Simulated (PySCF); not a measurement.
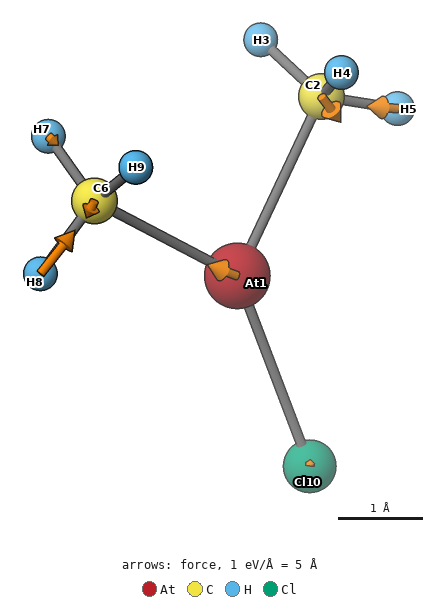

Starting geometry of C2H6AtCl with the computed forces as orange arrows. The picture is a ball-and-stick view, seen at a tilt.

The start is a saddle point found before, displaced along its imaginary mode.

Theory: RKS BP86, At def2-SVP with ECP60, C def2-SVP, H def2-SVP, Cl def2-SVP; non-relativistic Hamiltonian with scalar-relativistic core potentials; density fitting in PySCF. 

Question: What follows when this structure is relaxed?

Answer: It isn't relaxed: the largest force vector, on H8, is 0.14 eV/Å. The final displacements have little in common with the starting forces (cosine between the two patterns 0.19). The atom that moves furthest after the best rigid fit is Cl10 (1.34 Å). By element the largest moves are Cl 1.34 Å, H 0.62 Å, C 0.38 Å, At 0.33 Å. Some distances before and after: At1–C2 2.371 → 2.283 Å, At1–C6 2.406 → 2.384 Å, At1–Cl10 2.741 → 2.737 Å. Bond angles that change, for instance: C2–At1–Cl10 126.9° → 84.0°, C6–At1–Cl10 143.9° → 172.5°, At1–C2–H5 104.5° → 99.8°. The energy falls by 0.279 eV in 15 geometry steps. The largest force component goes from 0.13 to 0.0059 eV/Å. Cost: 53 s on 2 threads of Arm Neoverse V2, on a shared host, peak memory 1.6 GiB.
